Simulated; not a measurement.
## Single-point calculation, with input and output: YbGe₂Pd₂

System: YbGe₂Pd₂ (I4/mmm, 5 atoms in the cell).
Method: DFT PBE, scalar-relativistic, plane waves, PAW, no spin polarisation.

Figures and captions count atoms from 1; the log counts them from 0 in places.

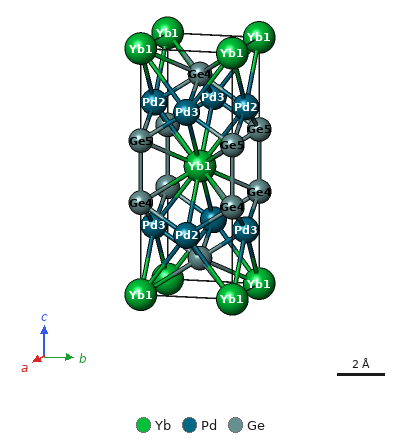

**Figure 1.** The structure (ball-and-stick view of the cell 2 times as large as that of the calculation, set on its symmetry axes, seen slightly off an axis; atoms are numbered from 1 in the order of the input). An atom can appear more than once, as a periodic image.

**Input**
```yaml
crystal:
  lattice:
    - [-2.0615271835, 2.0615271835, 5.3987518814]
    - [2.0615271835, -2.0615271835, 5.3987518814]
    - [2.0615271835, 2.0615271835, -5.3987518814]
  atoms:
    - { symbol: Yb, position: [0.0, 0.0, 0.0] }
    - { symbol: Pd, position: [0.75, 0.25, 0.5] }
    - { symbol: Pd, position: [0.25, 0.75, 0.5] }
    - { symbol: Ge, position: [0.374, 0.374, 0.0] }
    - { symbol: Ge, position: [0.626, 0.626, 0.0] }
basis:
  ecutwfc: 420
  ecutrho_ratio: 4
kpoints:
  mp_grid: { grid: [10, 10, 10] }
hamiltonian:
  xc: pbe
scf:
  occupations: { method: gaussian, width: 0.05 }
output:
  forces: true
  stress: true
  eigenvalues: true
```

Hardware: 8 threads of Arm Neoverse V2, 24 GiB of memory available, shared host.

Launched with:
```bash
dft run input.yaml --threads 8 --pin off --max-ram 15360MiB --backend cpu --events-out ev --progress --plain --runs-dir out
```

**Output**
```
basis.fft_grid_basis auto: the FFT boxes are laid along the combinations [[1, 0, 1], [0, 1, 1], [0, 0, 1]] of the cell's own vectors, 4.123, 4.123 and 6.136 Å long. The dense box has 30×30×45 points. Along the cell's own vectors, as sized, it would have 45×45×45, 2.25 times as many. Of the 16 symmetry operations that the crystal satisfies within crystal.symmetry.tolerance (time reversal apart; of a slab, those that keep its plane) the dense box along the cell's own vectors carries 16, and the one as laid loses 12 of those. basis.fft_grid_basis: typed keeps the cell's own vectors: state it where this run's energies or levels are differenced outside the engine with another run's, or held beside a run that keeps those vectors.
Engine: dft, aarch64-unknown-linux-gnu
Pseudopotentials: kind: paw
Pseudopotential: Yb, paw, valence charge 24, recommended cutoff 420 eV (normal), Yb.paw
Pseudopotential: Pd, paw, valence charge 18, recommended cutoff 420 eV (normal), Pd.paw
Pseudopotential: Ge, paw, valence charge 14, recommended cutoff 420 eV (normal), Ge.paw
Functional definition: PBE
  parameter kappa = 0.804
  parameter beta = 0.06672455060314922
  exchange = pbe_x(kappa = kappa, mu = beta*pi^2/3)
  correlation = pbe_c(beta = beta)
Crystal: 5 atoms, lattice volume = 91.777 Å³
Basis set: ecut = 420 eV, 1799 PW (Γ), FFT grids on a1+a3, a2+a3, a3, exchange–correlation on 60×60×90 points (8 copies of the dense FFT grid, shifted against one another)
Bands: 53, of which v1, the nominal top of the filled ones, is band 44 counted from 1 (43 counted from 0)
Symmetry: 16 space group operations
Space group: I4/mmm (ITA 139), of the structure as read, at distance tolerance 4.5e-5 Å
k-points: 102 of 1000
Non-local potential: Yb, projectors of the file, l = 0: 3, l = 1: 2, l = 2: 2, l = 3: 3
Non-local potential: Pd, projectors of the file, l = 0: 2, l = 1: 2, l = 2: 2, l = 3: 1
Non-local potential: Ge, projectors of the file, l = 0: 2, l = 1: 2, l = 2: 3, l = 3: 1
PAW form: soft (Blöchl's): semilocal exchange-correlation on the pseudo side does not see the compensation charge
PAW one-centre angular grid: Yb, 590 points (default); XC on 64 Gauss nodes
PAW one-centre angular grid: Pd, 590 points (default); XC on 64 Gauss nodes
PAW one-centre angular grid: Ge, 590 points (default); XC on 64 Gauss nodes
Initial density: superposition of atomic densities (neutral atoms: chi_scale 0, normalization atom), corrected by the library's trained network
Initial wavefunctions: pseudopotential atomic-orbital guess
Functional: x = pbe(κ = 0.804, μ = 0.2195149727645171), c = pbe(β = 0.06672455060314922)
SCF iter   1: F=—  HF=-36334.018734 eV  |F-HF|=—  |Δ(HF+E_count)|=         —  Δρ=1.18e-2  dr2=1.39e-1  ethr=1.77e-3  ⟨swp⟩=6.3  Hψ=20419  notcnv=0  defer=67
preconditioner: auto → Kerker (q_TF=auto, 2.709 Å⁻¹)  [metal: Δε(μ)=0.012 eV  Ē_g=14.713 eV  σ=0.050 eV  W_gap=0.13  n_scr=32 (ndim 8)  ℏωp=32.4 eV  f_vac=0.000  D(μ)=4.46/eV (n_scr^D=32)]
SCF iter   2: F=—  HF=-36334.007429 eV  |F-HF|=—  |Δ(HF+E_count)|=   1.13e-2  Δρ=4.06e-3  dr2=2.03e-2  ethr=1.58e-4  ⟨swp⟩=2.0  Hψ=10822  notcnv=0  defer=161
SCF iter   3: F=—  HF=-36334.005754 eV  |F-HF|=—  |Δ(HF+E_count)|=   1.68e-3  Δρ=9.53e-4  dr2=2.28e-3  ethr=2.31e-5  ⟨swp⟩=1.1  Hψ=5169  notcnv=0  defer=161
SCF iter   4: F=—  HF=-36334.005414 eV  |F-HF|=—  |Δ(HF+E_count)|=   3.40e-4  Δρ=2.70e-4  dr2=2.34e-4  ethr=2.59e-6  ⟨swp⟩=2.0  Hψ=8625  notcnv=0  defer=161
SCF iter   5: F=—  HF=-36334.005454 eV  |F-HF|=—  |Δ(HF+E_count)|=   3.94e-5  Δρ=4.80e-4  dr2=2.02e-4  ethr=2.66e-7  ⟨swp⟩=2.0  Hψ=9489  notcnv=0  defer=161
SCF iter   6: F=—  HF=-36334.005435 eV  |F-HF|=—  |Δ(HF+E_count)|=   1.90e-5  Δρ=1.10e-4  dr2=2.12e-5  ethr=2.29e-7  ⟨swp⟩=2.1  Hψ=8378  notcnv=0  defer=161
SCF iter   7: F=—  HF=-36334.005433 eV  |F-HF|=—  |Δ(HF+E_count)|=   1.71e-6  Δρ=1.20e-4  dr2=1.47e-5  ethr=2.41e-8  ⟨swp⟩=2.0  Hψ=9118  notcnv=0  defer=161
SCF iter   8: F=—  HF=-36334.005432 eV  |F-HF|=—  |Δ(HF+E_count)|=   7.78e-7  Δρ=1.58e-5  dr2=3.33e-7  ethr=1.68e-8  ⟨swp⟩=1.6  Hψ=5588  notcnv=0  defer=161
SCF iter   9: F=—  HF=-36334.005432 eV  |F-HF|=—  |Δ(HF+E_count)|=   5.88e-8  Δρ=1.09e-5  dr2=1.30e-7  ethr=1.14e-10  ⟨swp⟩=10.7  Hψ=28200  notcnv=0
SCF iter  10: F=-36334.005432 eV  HF=-36334.005432 eV  |F-HF|=4.64e-9  |Δ(HF+E_count)|=   8.64e-9  Δρ=1.90e-6  dr2=4.20e-9  ethr=1.14e-10  ⟨swp⟩=4.7  Hψ=20146  notcnv=0
SCF 1 converged in 10 iterations: F = -36334.005432 eV  dr2 = 4.20e-9
  greatest PAW one-centre occupation: 0.999 electrons in one spin orbital (limit 2), on the Pd atom at site 2 (counted from 0), in its partial waves of l = 0
```

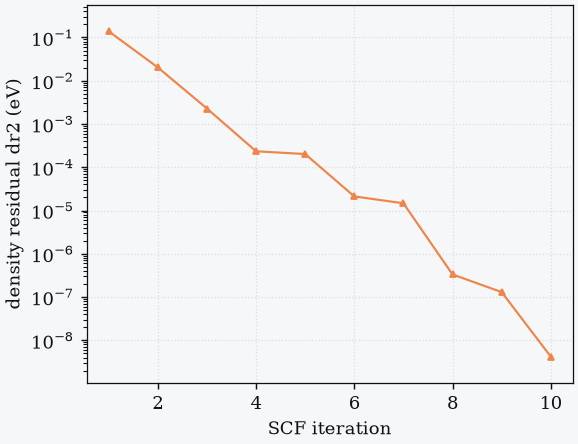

**Figure 2.** Convergence of the self-consistent field: density residual dr2 against the SCF iteration. The residual falls at every step.

```
SCF converged after 10 iterations
Free energy (F): -36334.005432 eV
Harris-Foulkes:  -36334.005432 eV  (|F-HF|=4.64e-9)
Internal energy: -36333.999285 eV  (E = F + TS)
E sigma→0 (E₀):  -36334.002358 eV
Entropy (-TS):   -0.006148 eV (-1.230 meV/atom)
Fermi energy:    15.485682 eV
--- Per-component energies (eV) ---
  E_band       = -455.367945
  E_kinetic    = 1612.089989
  E_local      = -14013.091831  (includes V_loc(G=0)·N_el)
  E_nonlocal   = 1816.206181
  E_hartree    = 6028.146567
  E_xc         = -656.523228
  E_vxc        = -762.319580  (∫ρ·V_xc dr)
  E_paw        = -18892.276656  (= ΣΔE_a)
  E_vpaw       = -1164.542758  (= ΣTr[D̂ρ^β])
  E_aug_tail   = 0.001018  (compensation charges beyond the density's cutoff)
  E_ewald      = -12228.551326
  E_smearing   = -0.006148  (= −TS)
  E_closure    = 0.000000  (closes the sum)
  Σ components = -36334.005432   (vs F -36334.005432, Δ=0.00e0)
--- Forces (eV/Å), atoms counted from 1 ---
  atom   1  Yb    -0.00000000     0.00000000    -0.00000000
  atom   2  Pd     0.00000000    -0.00000000     0.00000000
  atom   3  Pd     0.00000000     0.00000000     0.00000000
  atom   4  Ge     0.00000000    -0.00000000     1.29923672
  atom   5  Ge     0.00000000    -0.00000000    -1.29923672
  max |Σ_I F_I| component: 3.12e-17 eV/Å
--- Stress (GPa, compression-positive) ---
        7.484706       0.000000      -0.000000
        0.000000       7.484706      -0.000000
       -0.000000      -0.000000       0.503951
  P = ⅓ Tr σ = 5.1578 GPa (51.578 kbar)
--- Band table (eV; the first three rows and the last of 102) ---
  k-point 0: bands = ["-69.5838", "-69.5669", "-35.9587", "-35.3859", "-35.3859", "-35.3254", "-35.3021", "-35.2767", "-35.2767", "-9.1171", "-9.0919", "-9.0919", "-9.0494", "-9.0494", "-9.0380", "-9.0377", "-9.0259", "-9.0215", "-9.0163", "-8.2899", "-8.2899", "-8.2742", "4.3284", "6.8513", "9.3778", "10.5162", "10.5162", "10.5634", "11.4247", "12.2550", "12.2550", "12.5817", "13.1830", "13.2119", "14.1404", "14.7502", "14.7502", "15.0783", "15.0783", "15.1353", "15.1607", "15.1845", "15.1952", "15.1952", "16.1022", "17.7295", "17.7295", "17.8852", "19.6971", "20.6302", "20.7458", "20.9402", "21.7478"]
  k-point 1: bands = ["-69.5830", "-69.5677", "-35.9585", "-35.3872", "-35.3746", "-35.3242", "-35.3032", "-35.2884", "-35.2757", "-9.1170", "-9.0926", "-9.0908", "-9.0501", "-9.0499", "-9.0376", "-9.0373", "-9.0281", "-9.0205", "-9.0166", "-8.2964", "-8.2949", "-8.2734", "4.4809", "6.8796", "9.5468", "10.3116", "10.6202", "10.7189", "11.3043", "12.1725", "12.4613", "12.5320", "13.0546", "13.1754", "13.4349", "14.6218", "15.0099", "15.0812", "15.0818", "15.1556", "15.1817", "15.1895", "15.1912", "15.1949", "15.7231", "16.6231", "18.3458", "18.5401", "20.2433", "20.2575", "21.1085", "21.1755", "22.0109"]
  k-point 2: bands = ["-69.5809", "-69.5698", "-35.9579", "-35.3905", "-35.3448", "-35.3212", "-35.3191", "-35.3060", "-35.2731", "-9.1168", "-9.0944", "-9.0895", "-9.0519", "-9.0507", "-9.0373", "-9.0357", "-9.0319", "-9.0207", "-9.0159", "-8.3122", "-8.3080", "-8.2701", "4.8826", "6.9539", "9.8225", "10.1367", "10.9127", "11.0346", "11.1804", "11.6844", "12.3629", "12.7335", "12.7527", "12.8248", "12.9754", "14.2624", "15.0354", "15.0980", "15.1013", "15.1493", "15.1682", "15.1984", "15.2007", "15.2229", "15.2253", "15.8212", "18.8893", "19.4910", "19.8297", "20.6082", "20.9080", "21.2601", "21.4913"]
  k-point 101: bands = ["-69.5838", "-69.5669", "-35.9593", "-35.3859", "-35.3859", "-35.3247", "-35.3021", "-35.2767", "-35.2767", "-9.1174", "-9.0923", "-9.0923", "-9.0491", "-9.0491", "-9.0429", "-9.0328", "-9.0212", "-9.0210", "-9.0194", "-8.2895", "-8.2895", "-8.2816", "5.3158", "5.4769", "9.4194", "10.5390", "10.5390", "10.5692", "11.0135", "12.1142", "12.1142", "12.2996", "13.1831", "14.1404", "14.5277", "14.5277", "15.1134", "15.1418", "15.1429", "15.1429", "15.1596", "15.3629", "15.3629", "15.6501", "16.8781", "17.5532", "18.4431", "18.8965", "18.8965", "19.5525", "20.6693", "21.3427", "21.3427"]
```

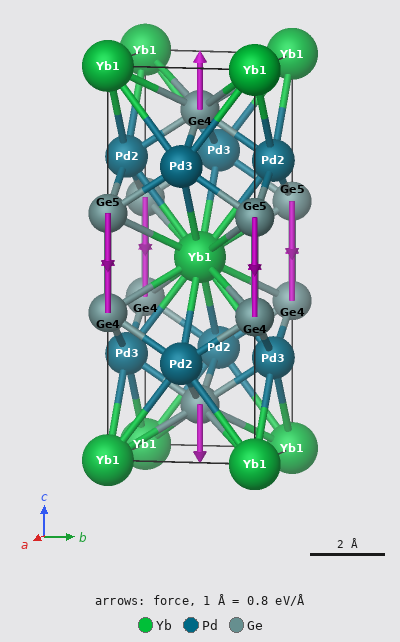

**Figure 3.** Forces on the atoms as pink arrows (ball-and-stick view of the cell 2 times as large as that of the calculation, set on its symmetry axes, seen slightly off an axis; atoms are numbered from 1 in the order of the input). The largest act on Ge4, Ge5 (1.30 eV/Å). The geometry is not a stationary point of this energy.

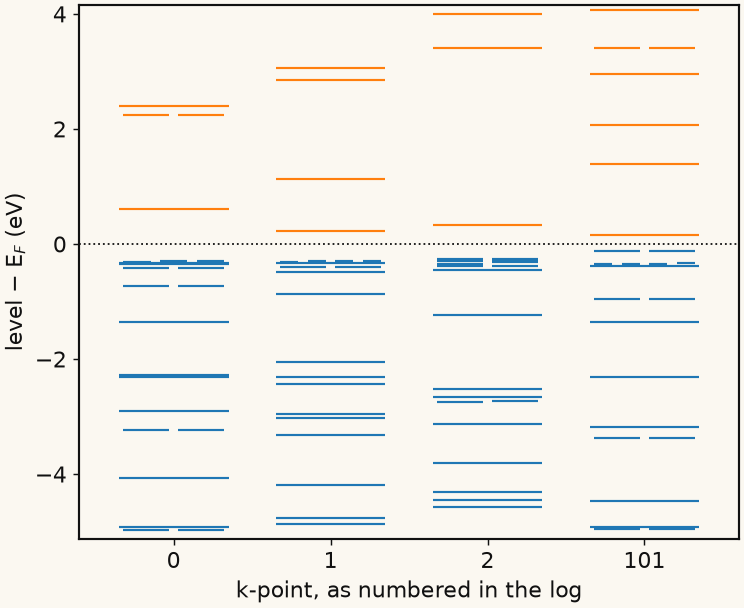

**Figure 4.** Kohn–Sham levels near the Fermi level (dotted) at the few k-points that the log prints; levels within 0.02 eV of each other stand side by side. The system is metallic on the full mesh.

**Results in brief**

| quantity | value |
| --- | --- |
| outcome | converged |
| space group (tolerance 0.01 Å) | I4/mmm (139) |
| electrons treated | 88 |
| free energy | −36334.0054 eV |
| Fermi energy | 15.486 eV |
| gap on the k-point mesh | none (metallic) |
| pressure | 5.16 GPa |
| largest force (length of the vector) | 1.299 eV/Å |
| wall time | 5.6 s (CPU time 38 s) |
| peak memory | 0.74 GiB |
